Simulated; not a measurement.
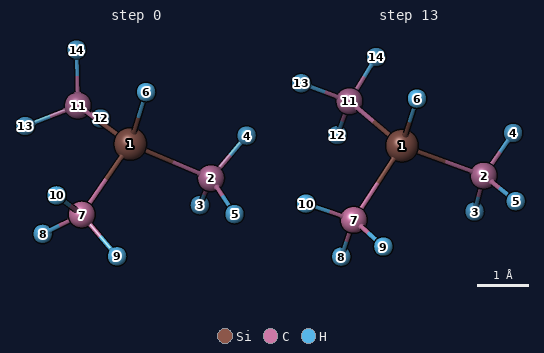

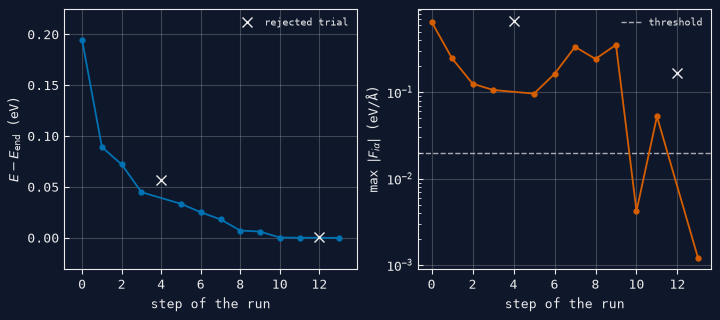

First and last geometry of a relaxation of C₃H₁₀Si, with the history of the run. A ball-and-stick model, seen from a free direction.

The run prepares the start of a later molecular dynamics calculation, from a guessed geometry.

Method: RKS r2SCAN-D4/STO-3G. Set-up: no spin polarisation; force threshold 0.02 eV/Å; at most 40 steps.

Question: Read the history and describe the run.

Answer: It converged. The energy falls by 0.194 eV in 11 accepted moves (13 points after the start). Largest force component: 0.65 eV/Å at the start, 0.0012 eV/Å at the end. The line search rejected the trial steps at points 4, 12 of the run, counted from 0. The forces were under the threshold at step 10 (counted from 0), but the run went on from there. H13 moves most after the best rigid fit: 0.96 Å. Largest moves by element: H 0.96 Å, C 0.14 Å, Si 0.04 Å. Among the contacts that change: C11–H12 1.110 → 1.096 Å, Si1–H6 1.460 → 1.449 Å, Si1–C11 1.869 → 1.874 Å. Among other motions, groups turn about Si1–C11 by about 50°, Si1–C7 by about 35°.

Limits of the set-up: STO-3G is a minimal basis, so the numbers are rough.

Time and hardware: the r2SCAN-D4/STO-3G relaxation behind this (14 atoms in its input) took 56 s of wall time on one thread of Arm Neoverse V1, with a peak memory of 0.11 GiB. Launch command: `dft run input.yaml --threads 1 --pin off --max-ram 2048MiB --backend cpu --events-out ev --progress --plain --runs-dir out`. The host was shared, and the program was a development build.
